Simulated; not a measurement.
## EuN: geometry relaxation (part 1 of 2)

EuN (Amm2, 2 atoms in the cell), computed with DFT PBE+U, scalar-relativistic, plane waves, PAW, Ueff = 6 eV on Eu f, spin-polarised.

The structure was built on a prototype by a generator; it need not be a known phase. It belongs to a series of runs on one base structure; here: volume × 1.040. Figures and captions count atoms from 1; the log counts them from 0 in places.

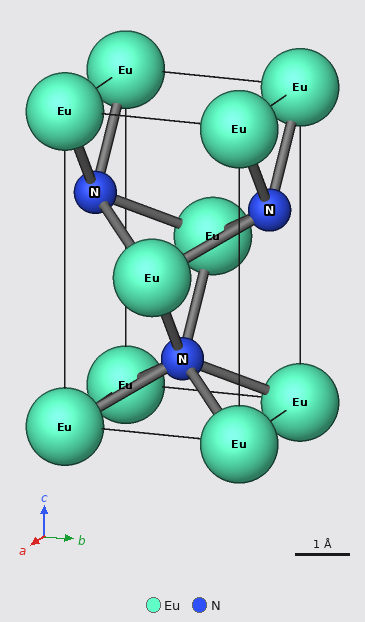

The input geometry (ball-and-stick view of the cell 2 times as large as that of the calculation, set on its symmetry axes, seen slightly off an axis). An atom can appear more than once, as a periodic image. Near neighbours in the periodic cell (some may lie outside the picture): Eu has 6 N at 2.53 to 2.59 Å; N has 6 Eu at 2.53 to 2.59 Å.

Input
```yaml
crystal:
  lattice:
    - [3.4839643464, 0.0, 0.0]
    - [-1.7419821732, 3.0481427685, 0.0]
    - [0.0, 0.0, 3.1653291475]
  atoms:
    - { symbol: Eu, position: [-0.00514264, -0.0102852798, 0.0], spin: 6.75 }
    - { symbol: "N", position: [0.6718093066, 0.3436186132, 0.5] }
basis:
  ecutwfc: 420
  ecutrho_ratio: 4
kpoints:
  mp_grid: { grid: [10, 10, 10] }
hamiltonian:
  xc: pbe
  hubbard:
    sites:
      - { species: Eu, l: f, u_eff: 6.0, starting_ns: start.occupation_matrices }
    ns_hold: { iters: 6 }
scf:
  occupations: { method: gaussian, width: 0.05 }
  lower_state_search: "off"
output:
  forces: true
  stress: true
  eigenvalues: true
  populations: true
  write_density: true
  write_potential: true
  elf: true
  volumetric_format: npy
magnetization:
  spin_polarized: true
relax:
  f_tol: 0.01
  max_steps: 40
  cell: { stress_tol: 0.1, fix: [volume] }
```

Launch command:
```bash
dft run input.yaml --threads 2 --pin off --max-ram 2662MiB --backend cpu --events-out ev --progress --plain --runs-dir out
```

Log
```
Eu: projections on atomic orbitals take those of the free atom [Kr 4d10] 4f7 5s2 5p6 5d0 6s2, of charge +0.00 (hamiltonian.pseudopotentials.projection_atoms); the dataset's partial waves leave at most 1.0e-3 of an orbital's norm unspanned inside its sphere
N: projections on atomic orbitals take those of the free atom [He] 2s2 2p3, of charge +0.00 (hamiltonian.pseudopotentials.projection_atoms); the dataset's partial waves leave at most 9.3e-9 of an orbital's norm unspanned inside its sphere
hamiltonian.hubbard.sites[].starting_ns: atoms 0 take their starting occupation matrices from start.occupation_matrices, whose run converged (SHA-256 )
Engine: dft, x86_64-unknown-linux-gnu
Pseudopotentials: kind: paw
Pseudopotential: Eu, paw, valence charge 17, recommended cutoff 420 eV (normal), Eu.paw
Pseudopotential: N, paw, valence charge 5, recommended cutoff 420 eV (normal), N.paw
Functional definition: PBE
  parameter kappa = 0.804
  parameter beta = 0.06672455060314922
  exchange = pbe_x(kappa = kappa, mu = beta*pi^2/3)
  correlation = pbe_c(beta = beta)
Crystal: 2 atoms, lattice volume = 33.615 Å³
Basis set: ecut = 420 eV, 645 PW (Γ), exchange–correlation on 48×48×48 points (8 copies of the dense FFT grid, shifted against one another)
Bands: 19, of which v1, the nominal top of the filled ones, is band 11 counted from 1 (10 counted from 0)
Symmetry: 4 space group operations
Space group: Amm2 (ITA 38), of the structure as read, at distance tolerance 3.2e-5 Å
Magnetic group: BNS 38.187 (UNI 285), of the structure as read, at distance tolerance 3.2e-5 Å
k-points: 186 of 1000 (time reversal used)
Non-local potential: Eu, projectors of the file, l = 0: 3, l = 1: 2, l = 2: 2, l = 3: 3
Non-local potential: N, projectors of the file, l = 0: 2, l = 1: 2, l = 2: 1
PAW form: soft (Blöchl's): semilocal exchange-correlation on the pseudo side does not see the compensation charge
PAW one-centre angular grid: Eu, 590 points (default); XC on 64 Gauss nodes
PAW one-centre angular grid: N, 110 points (default); XC on 64 Gauss nodes
Initial density: superposition of atomic densities (chi_scale 0.1, normalization cell)
Starting moments: Σ|m| = 6.75 μB on 1 of 2 sites
Initial wavefunctions: pseudopotential atomic-orbital guess
Functional: x = pbe(κ = 0.804, μ = 0.2195149727645171), c = pbe(β = 0.06672455060314922)
SCF iter   1: F=—  HF=-9151.047261 eV  |F-HF|=—  |Δ(HF+E_count)|=         —  Δρ=2.88e-1 (↑2.20e-1 ↓2.88e-1)  dr2=1.44e1  dr2_m=1.80e1  M=6.000 μB ∫|m|=6.283 μB  β_m=1.00  ethr=3.10e-3  ⟨swp⟩=5.7  Hψ=29586  notcnv=0
preconditioner: auto → none  [insulator: Δε(μ)=1.432 eV  Ē_g=14.233 eV  σ=0.050 eV  W_gap=1.00  n_scr=8 (ndim 8)  ℏωp=28.6 eV  f_vac=0.000  D(μ)=0.00/eV (n_scr^D=0)  ε∞_Penn≈5.0]
SCF iter   2: F=—  HF=-9144.805663 eV  |F-HF|=—  |Δ(HF+E_count)|=    6.24e0  Δρ=1.84e-1 (↑1.84e-1 ↓7.08e-2)  dr2=1.18e1  dr2_m=3.52e0  M=7.025 μB ∫|m|=7.243 μB  β_m=1.00  ethr=3.10e-3  ⟨swp⟩=3.8  Hψ=20593  notcnv=0  defer=702
SCF iter   3: F=—  HF=-9145.901459 eV  |F-HF|=—  |Δ(HF+E_count)|=    1.10e0  Δρ=7.32e-2 (↑7.32e-2 ↓2.26e-2)  dr2=2.50e0  dr2_m=4.27e-1  M=6.000 μB ∫|m|=6.274 μB  β_m=0.30  ethr=3.10e-3  ⟨swp⟩=3.6  Hψ=22275  notcnv=0  defer=326
SCF iter   4: F=—  HF=-9148.134670 eV  |F-HF|=—  |Δ(HF+E_count)|=    2.23e0  Δρ=2.81e-2 (↑2.81e-2 ↓1.43e-2)  dr2=2.39e-1  dr2_m=8.87e-2  M=6.039 μB ∫|m|=6.471 μB  β_m=0.30  ethr=3.10e-3  ⟨swp⟩=3.2  Hψ=15135  notcnv=0  defer=466
SCF iter   5: F=—  HF=-9149.716345 eV  |F-HF|=—  |Δ(HF+E_count)|=    1.58e0  Δρ=1.10e-1 (↑1.10e-1 ↓2.17e-2)  dr2=5.41e0  dr2_m=7.44e-1  M=6.623 μB ∫|m|=7.189 μB  β_m=1.00  ethr=1.09e-3  ⟨swp⟩=3.2  Hψ=16654  notcnv=0  defer=319
SCF iter   6: F=—  HF=-9150.144992 eV  |F-HF|=—  |Δ(HF+E_count)|=   4.29e-1  Δρ=2.06e-2 (↑2.06e-2 ↓1.24e-2)  dr2=4.08e-2  dr2_m=7.96e-2  M=6.024 μB ∫|m|=6.592 μB  β_m=0.30  ethr=1.09e-3  ⟨swp⟩=3.7  Hψ=18787  notcnv=0  defer=348
SCF iter   7: F=—  HF=-9150.338103 eV  |F-HF|=—  |Δ(HF+E_count)|=   1.93e-1  Δρ=1.15e-2 (↑1.15e-2 ↓9.01e-3)  dr2=8.40e-3  dr2_m=3.11e-2  M=6.030 μB ∫|m|=6.631 μB  β_m=1.00  ethr=1.85e-4  ⟨swp⟩=2.8  Hψ=14661  notcnv=0  defer=328
Mixer restart at iter 7: flushing history
SCF iter   8: F=—  HF=-9150.464252 eV  |F-HF|=—  |Δ(HF+E_count)|=         —  Δρ=4.48e-3 (↑4.48e-3 ↓1.93e-3)  dr2=1.08e-2  dr2_m=1.14e-3  M=6.022 μB ∫|m|=6.634 μB  β_m=0.30  ethr=3.82e-5  ⟨swp⟩=2.2  Hψ=13630  notcnv=0  defer=328
SCF iter   9: F=—  HF=-9150.503452 eV  |F-HF|=—  |Δ(HF+E_count)|=   3.92e-2  Δρ=1.62e-2 (↑1.62e-2 ↓1.63e-3)  dr2=1.04e-1  dr2_m=1.91e-2  M=6.048 μB ∫|m|=6.775 μB  β_m=1.00  ethr=3.82e-5  ⟨swp⟩=2.6  Hψ=13502  notcnv=0  defer=328
SCF iter  10: F=—  HF=-9150.525885 eV  |F-HF|=—  |Δ(HF+E_count)|=   2.24e-2  Δρ=1.95e-2 (↑1.95e-2 ↓2.41e-3)  dr2=1.51e-1  dr2_m=2.51e-2  M=6.044 μB ∫|m|=6.862 μB  β_m=1.00  ethr=3.82e-5  ⟨swp⟩=2.7  Hψ=14880  notcnv=0  defer=331
SCF iter  11: F=—  HF=-9150.562052 eV  |F-HF|=—  |Δ(HF+E_count)|=   3.62e-2  Δρ=3.86e-2 (↑3.86e-2 ↓4.14e-3)  dr2=5.73e-1  dr2_m=1.01e-1  M=6.051 μB ∫|m|=7.060 μB  β_m=1.00  ethr=3.82e-5  ⟨swp⟩=2.6  Hψ=12069  notcnv=0  defer=331
SCF iter  12: F=—  HF=-9150.728961 eV  |F-HF|=—  |Δ(HF+E_count)|=   1.67e-1  Δρ=8.43e-2 (↑8.43e-2 ↓9.93e-3)  dr2=2.75e0  dr2_m=4.84e-1  M=6.099 μB ∫|m|=7.485 μB  β_m=1.00  ethr=3.82e-5  ⟨swp⟩=2.4  Hψ=11167  notcnv=0  defer=335
SCF iter  13: F=—  HF=-9151.087502 eV  |F-HF|=—  |Δ(HF+E_count)|=   3.59e-1  Δρ=1.03e-1 (↑1.03e-1 ↓1.66e-2)  dr2=4.31e0  dr2_m=6.87e-1  M=6.057 μB ∫|m|=7.773 μB  β_m=1.00  ethr=3.82e-5  ⟨swp⟩=2.4  Hψ=14996  notcnv=0  defer=375
SCF iter  14: F=—  HF=-9151.380242 eV  |F-HF|=—  |Δ(HF+E_count)|=   2.93e-1  Δρ=1.05e-1 (↑1.05e-1 ↓2.23e-2)  dr2=4.69e0  dr2_m=6.99e-1  M=6.036 μB ∫|m|=7.874 μB  β_m=1.00  ethr=3.82e-5  ⟨swp⟩=2.2  Hψ=14983  notcnv=0  defer=396
SCF iter  15: F=—  HF=-9151.568824 eV  |F-HF|=—  |Δ(HF+E_count)|=   1.89e-1  Δρ=1.07e-1 (↑1.07e-1 ↓2.48e-2)  dr2=5.00e0  dr2_m=7.34e-1  M=6.026 μB ∫|m|=7.918 μB  β_m=1.00  ethr=3.82e-5  ⟨swp⟩=2.1  Hψ=14591  notcnv=0  defer=393
SCF iter  16: F=—  HF=-9151.801564 eV  |F-HF|=—  |Δ(HF+E_count)|=   2.33e-1  Δρ=1.14e-1 (↑1.14e-1 ↓2.75e-2)  dr2=5.74e0  dr2_m=8.29e-1  M=6.025 μB ∫|m|=7.942 μB  β_m=1.00  ethr=3.82e-5  ⟨swp⟩=2.6  Hψ=16294  notcnv=0  defer=392
SCF iter  17: F=—  HF=-9151.304257 eV  |F-HF|=—  |Δ(HF+E_count)|=   4.97e-1  Δρ=9.82e-2 (↑9.82e-2 ↓2.27e-2)  dr2=4.09e0  dr2_m=6.34e-1  M=6.015 μB ∫|m|=7.932 μB  β_m=1.00  ethr=3.82e-5  ⟨swp⟩=3.9  Hψ=18155  notcnv=0  defer=391
SCF iter  18: F=—  HF=-9150.976930 eV  |F-HF|=—  |Δ(HF+E_count)|=   3.27e-1  Δρ=8.26e-2 (↑8.26e-2 ↓1.92e-2)  dr2=2.87e0  dr2_m=4.50e-1  M=6.014 μB ∫|m|=7.917 μB  β_m=1.00  ethr=3.82e-5  ⟨swp⟩=3.7  Hψ=19142  notcnv=0  defer=388
SCF iter  19: F=—  HF=-9150.685043 eV  |F-HF|=—  |Δ(HF+E_count)|=   2.92e-1  Δρ=6.26e-2 (↑6.26e-2 ↓1.47e-2)  dr2=1.63e0  dr2_m=2.62e-1  M=6.007 μB ∫|m|=7.883 μB  β_m=0.30  ethr=3.82e-5  ⟨swp⟩=4.1  Hψ=19306  notcnv=0  defer=404
Mixer restart at iter 19: flushing history
spin-set hold released at iteration 19 (site moments' squared step at or under half its running peak, from the soft ceiling on): the magnetisation degrees of freedom join the quasi-Newton model from the next iteration; the mixer history was flushed
SCF iter  20: F=—  HF=-9150.590218 eV  |F-HF|=—  |Δ(HF+E_count)|=   9.48e-2  Δρ=5.64e-2 (↑5.64e-2 ↓1.03e-2)  dr2=1.53e0  dr2_m=1.99e-1  M=6.000 μB ∫|m|=7.233 μB  β_m=0.23  ethr=3.82e-5  ⟨swp⟩=5.5  Hψ=29365  notcnv=0  defer=532
SCF iter  21: F=—  HF=-9150.447925 eV  |F-HF|=—  |Δ(HF+E_count)|=   1.42e-1  Δρ=2.01e-2 (↑2.01e-2 ↓5.70e-3)  dr2=1.12e-1  dr2_m=3.34e-2  M=6.000 μB ∫|m|=7.687 μB  β_m=0.18  ethr=3.82e-5  ⟨swp⟩=5.6  Hψ=23876  notcnv=0  defer=523
SCF iter  22: F=—  HF=-9150.491728 eV  |F-HF|=—  |Δ(HF+E_count)|=   4.38e-2  Δρ=9.35e-3 (↑9.35e-3 ↓3.17e-3)  dr2=3.37e-2  dr2_m=6.84e-3  M=6.000 μB ∫|m|=7.555 μB  β_m=0.33  ethr=3.82e-5  ⟨swp⟩=3.7  Hψ=18318  notcnv=0  defer=487
SCF iter  23: F=—  HF=-9150.525018 eV  |F-HF|=—  |Δ(HF+E_count)|=   3.33e-2  Δρ=7.26e-3 (↑7.26e-3 ↓6.25e-4)  dr2=2.16e-2  dr2_m=3.82e-3  M=6.000 μB ∫|m|=7.559 μB  β_m=0.47  ethr=3.82e-5  ⟨swp⟩=3.0  Hψ=15110  notcnv=0  defer=492
SCF iter  24: F=—  HF=-9150.525352 eV  |F-HF|=—  |Δ(HF+E_count)|=   3.34e-4  Δρ=5.47e-3 (↑5.47e-3 ↓3.93e-4)  dr2=1.07e-2  dr2_m=2.28e-3  M=6.000 μB ∫|m|=7.562 μB  β_m=0.73  ethr=3.82e-5  ⟨swp⟩=1.9  Hψ=8765  notcnv=0  defer=485
SCF iter  25: F=—  HF=-9150.524536 eV  |F-HF|=—  |Δ(HF+E_count)|=   8.16e-4  Δρ=8.26e-4 (↑8.26e-4 ↓3.95e-4)  dr2=2.73e-4  dr2_m=4.59e-5  M=6.000 μB ∫|m|=7.578 μB  β_m=0.61  ethr=3.82e-5  ⟨swp⟩=3.5  Hψ=13460  notcnv=0  defer=485
SCF iter  26: F=—  HF=-9150.524486 eV  |F-HF|=—  |Δ(HF+E_count)|=   5.02e-5  Δρ=6.10e-4 (↑6.10e-4 ↓6.59e-5)  dr2=1.25e-4  dr2_m=3.08e-5  M=6.000 μB ∫|m|=7.576 μB  β_m=0.79  ethr=1.24e-6  ⟨swp⟩=2.2  Hψ=12139  notcnv=0  defer=482
SCF iter  27: F=—  HF=-9150.524488 eV  |F-HF|=—  |Δ(HF+E_count)|=   2.11e-6  Δρ=2.26e-4 (↑2.26e-4 ↓2.22e-5)  dr2=1.62e-5  dr2_m=4.36e-6  M=6.000 μB ∫|m|=7.576 μB  β_m=0.89  ethr=5.68e-7  ⟨swp⟩=1.9  Hψ=8541  notcnv=0  defer=480
SCF iter  28: F=—  HF=-9150.524494 eV  |F-HF|=—  |Δ(HF+E_count)|=   5.96e-6  Δρ=9.71e-5 (↑9.71e-5 ↓1.06e-5)  dr2=3.50e-6  dr2_m=7.21e-7  M=6.000 μB ∫|m|=7.576 μB  β_m=0.92  ethr=7.35e-8  ⟨swp⟩=2.4  Hψ=10605  notcnv=0  defer=480
SCF iter  29: F=—  HF=-9150.524494 eV  |F-HF|=—  |Δ(HF+E_count)|=   4.06e-7  Δρ=2.04e-5 (↑2.04e-5 ↓9.61e-6)  dr2=2.53e-7  dr2_m=2.86e-8  M=6.000 μB ∫|m|=7.576 μB  β_m=0.81  ethr=1.59e-8  ⟨swp⟩=2.8  Hψ=10740  notcnv=0  defer=480
SCF iter  30: F=—  HF=-9150.524494 eV  |F-HF|=—  |Δ(HF+E_count)|=   1.22e-7  Δρ=4.43e-5 (↑4.43e-5 ↓5.03e-6)  dr2=7.78e-7  dr2_m=1.43e-7  M=6.000 μB ∫|m|=7.576 μB  β_m=0.81  ethr=1.15e-9  ⟨swp⟩=2.4  Hψ=11078  notcnv=0  defer=480
iter 31 did not close the SCF: its close was put off until two iterations running show no level that it waits for move by more than its bar (scf_convergence_deferred on its scf_iter line)
SCF iter  31: F=-9150.524494 eV  HF=-9150.524494 eV  |F-HF|=7.82e-10  |Δ(HF+E_count)|=   8.86e-8  Δρ=2.56e-6 (↑2.56e-6 ↓1.28e-6)  dr2=1.94e-9  dr2_m=6.70e-10  M=6.000 μB ∫|m|=7.576 μB  β_m=0.85  ethr=4.55e-10  ⟨swp⟩=13.2  Hψ=57556  notcnv=0
iter 32 did not close the SCF: its close was put off until two iterations running show no level that it waits for move by more than its bar (scf_convergence_deferred on its scf_iter line)
SCF iter  32: F=-9150.524494 eV  HF=-9150.524494 eV  |F-HF|=3.73e-10  |Δ(HF+E_count)|=  9.19e-10  Δρ=1.05e-6 (↑1.05e-6 ↓2.36e-7)  dr2=3.05e-10  dr2_m=1.09e-10  M=6.000 μB ∫|m|=7.576 μB  β_m=0.93  ethr=8.84e-12  ⟨swp⟩=6.5  Hψ=38612  notcnv=0
SCF iter  33: F=-9150.524494 eV  HF=-9150.524494 eV  |F-HF|=2.73e-11  |Δ(HF+E_count)|=  1.82e-12  Δρ=2.81e-7 (↑2.81e-7 ↓9.38e-8)  dr2=2.60e-11  dr2_m=8.61e-12  M=6.000 μB ∫|m|=7.576 μB  ethr=1.38e-12  ⟨swp⟩=5.4  Hψ=33719  notcnv=0
SCF 1 converged in 33 iterations: F = -9150.524494 eV  dr2 = 2.60e-11
  greatest PAW one-centre occupation: 1.001 electrons in one spin orbital (limit 2), on the Eu atom at site 0 (counted from 0), in its partial waves of l = 0
relax step   1: F+E_penalty+E_count = -9150.52449429 eV  Δ(F+E_penalty+E_count) = +0.000e0 eV  max|allowed force component| = 1.017e-1 eV/Å  Δτ_max = 0.0000 Å  P = +3.554 GPa  Ω = 33.615 Å³  fix = [volume]  reactions: volume +3.554 GPa  (33 SCF iters, accepted)
Basis set: ecut = 420 eV, 653 PW (Γ), exchange–correlation on 48×48×48 points (8 copies of the dense FFT grid, shifted against one another)
Initial density: handed on by an earlier stage of this run
Starting moments: Σ|m| = 6.75 μB on 1 of 2 sites; this step starts from the density that it was given
Initial wavefunctions: those handed on with the density
iter 1 solved again at ethr=1.59e-5 eV; its pass at ethr=3.10e-3 eV (dr2=3.50e-3 eV) is discarded
SCF iter   1: F=—  HF=-9150.484498 eV  |F-HF|=—  |Δ(HF+E_count)|=         —  Δρ=1.61e-2 (↑1.61e-2 ↓1.40e-2)  dr2=3.49e-3  dr2_m=6.94e-2  M=6.000 μB ∫|m|=7.584 μB  β_m=0.30  ethr=1.59e-5  ⟨swp⟩=2.0  Hψ=49431  notcnv=0
preconditioner: auto → none  [metal: Δε(μ)=0.004 eV  Ē_g=14.305 eV  σ=0.050 eV  W_gap=0.04  n_scr=8 (ndim 8)  ℏωp=28.6 eV  f_vac=0.000  D(μ)=1.58/eV (n_scr^D=20)]
SCF iter   2: F=—  HF=-9150.503162 eV  |F-HF|=—  |Δ(HF+E_count)|=   1.87e-2  Δρ=1.15e-2 (↑1.15e-2 ↓1.03e-2)  dr2=9.65e-4  dr2_m=3.63e-2  M=6.000 μB ∫|m|=7.579 μB  β_m=0.65  ethr=1.58e-5  ⟨swp⟩=2.1  Hψ=12733  notcnv=0
SCF iter   3: F=—  HF=-9150.531664 eV  |F-HF|=—  |Δ(HF+E_count)|=   2.85e-2  Δρ=9.66e-3 (↑9.66e-3 ↓2.20e-3)  dr2=4.60e-2  dr2_m=5.92e-3  M=6.001 μB ∫|m|=7.639 μB  β_m=0.43  ethr=4.39e-6  ⟨swp⟩=3.2  Hψ=20050  notcnv=0
SCF iter   4: F=—  HF=-9150.524960 eV  |F-HF|=—  |Δ(HF+E_count)|=   6.70e-3  Δρ=1.22e-3 (↑1.22e-3 ↓5.60e-4)  dr2=4.94e-4  dr2_m=1.69e-4  M=6.000 μB ∫|m|=7.576 μB  β_m=0.43  ethr=4.39e-6  ⟨swp⟩=3.0  Hψ=17443  notcnv=0  defer=46
SCF iter   5: F=—  HF=-9150.524946 eV  |F-HF|=—  |Δ(HF+E_count)|=   1.42e-5  Δρ=3.87e-4 (↑3.87e-4 ↓2.16e-4)  dr2=9.57e-6  dr2_m=2.61e-5  M=6.000 μB ∫|m|=7.582 μB  β_m=0.61  ethr=2.25e-6  ⟨swp⟩=2.0  Hψ=11044  notcnv=0  defer=46
SCF iter   6: F=—  HF=-9150.524974 eV  |F-HF|=—  |Δ(HF+E_count)|=   2.88e-5  Δρ=1.95e-4 (↑1.95e-4 ↓1.33e-4)  dr2=1.92e-5  dr2_m=4.47e-6  M=6.000 μB ∫|m|=7.583 μB  β_m=0.56  ethr=4.35e-8  ⟨swp⟩=2.3  Hψ=11157  notcnv=0  defer=46
SCF iter   7: F=—  HF=-9150.524975 eV  |F-HF|=—  |Δ(HF+E_count)|=   8.24e-7  Δρ=6.86e-5 (↑6.86e-5 ↓3.90e-5)  dr2=4.16e-7  dr2_m=8.00e-7  M=6.000 μB ∫|m|=7.582 μB  β_m=0.56  ethr=4.35e-8  ⟨swp⟩=2.1  Hψ=9708  notcnv=0  defer=46
Mixer restart at iter 7: flushing history
SCF iter   8: F=—  HF=-9150.524987 eV  |F-HF|=—  |Δ(HF+E_count)|=         —  Δρ=6.67e-5 (↑6.67e-5 ↓3.77e-5)  dr2=3.85e-7  dr2_m=7.41e-7  M=6.000 μB ∫|m|=7.583 μB  β_m=0.56  ethr=1.89e-9  ⟨swp⟩=1.6  Hψ=7633  notcnv=0  defer=46
SCF iter   9: F=—  HF=-9150.525134 eV  |F-HF|=—  |Δ(HF+E_count)|=   1.46e-4  Δρ=1.94e-4 (↑1.94e-4 ↓2.39e-5)  dr2=1.09e-5  dr2_m=3.08e-6  M=6.000 μB ∫|m|=7.584 μB  β_m=0.78  ethr=1.75e-9  ⟨swp⟩=2.2  Hψ=10005  notcnv=0  defer=46
SCF iter  10: F=—  HF=-9150.525289 eV  |F-HF|=—  |Δ(HF+E_count)|=   1.56e-4  Δρ=7.71e-4 (↑7.71e-4 ↓1.71e-4)  dr2=2.95e-4  dr2_m=3.63e-5  M=6.000 μB ∫|m|=7.579 μB  β_m=0.47  ethr=1.75e-9  ⟨swp⟩=4.1  Hψ=17545  notcnv=0  defer=46  recentre
SCF iter  11: F=—  HF=-9150.525285 eV  |F-HF|=—  |Δ(HF+E_count)|=   4.02e-6  Δρ=2.48e-4 (↑2.48e-4 ↓2.33e-5)  dr2=2.01e-5  dr2_m=4.79e-6  M=6.000 μB ∫|m|=7.585 μB  β_m=0.62  ethr=1.75e-9  ⟨swp⟩=4.2  Hψ=17231  notcnv=0  defer=46
SCF iter  12: F=—  HF=-9150.525310 eV  |F-HF|=—  |Δ(HF+E_count)|=   2.46e-5  Δρ=5.05e-5 (↑5.05e-5 ↓3.10e-5)  dr2=1.61e-6  dr2_m=1.75e-7  M=6.000 μB ∫|m|=7.585 μB  β_m=0.60  ethr=1.75e-9  ⟨swp⟩=3.2  Hψ=14408  notcnv=0  defer=46
SCF iter  13: F=—  HF=-9150.525310 eV  |F-HF|=—  |Δ(HF+E_count)|=   6.00e-7  Δρ=2.90e-5 (↑2.90e-5 ↓1.87e-5)  dr2=5.05e-7  dr2_m=8.10e-8  M=6.000 μB ∫|m|=7.585 μB  β_m=0.68  ethr=1.75e-9  ⟨swp⟩=2.7  Hψ=12136  notcnv=0  defer=46
SCF iter  14: F=-9150.525311 eV  HF=-9150.525311 eV  |F-HF|=6.85e-8  |Δ(HF+E_count)|=   3.05e-7  Δρ=1.86e-5 (↑1.86e-5 ↓6.16e-6)  dr2=1.12e-7  dr2_m=3.06e-8  M=6.000 μB ∫|m|=7.585 μB  ethr=9.09e-10  ⟨swp⟩=9.5  Hψ=50929  notcnv=0
SCF 2 converged in 14 iterations: F = -9150.525311 eV  dr2 = 1.12e-7
[... from here on the iterations of each SCF are left out, up to the last one ...]
relax step   2: F+E_penalty+E_count = -9150.52531073 eV  Δ(F+E_penalty+E_count) = -8.164e-4 eV  max|allowed force component| = 5.317e-2 eV/Å  Δτ_max = 0.0168 Å  P = +3.212 GPa  Ω = 33.615 Å³  energy of the carried Pulay correction = +2.322e-17 eV  fix = [volume]  reactions: volume +3.212 GPa  (14 SCF iters, dr2 threshold 2.00e-7 eV, accepted)
preconditioner: auto → none  [metal: Δε(μ)=0.004 eV  Ē_g=14.317 eV  σ=0.050 eV  W_gap=0.05  n_scr=8 (ndim 8)  ℏωp=28.6 eV  f_vac=0.000  D(μ)=1.70/eV (n_scr^D=20)]
SCF 3 converged in 12 iterations: F = -9150.528208 eV  dr2 = 2.33e-8
```

Cost: the PBE+U fixed-volume relaxation behind this (2 atoms in its input) took 53 s on 2 threads of AMD EPYC 9R45 (Zen 5), with a peak memory of 0.66 GiB. The host was shared, and the program was a development build.
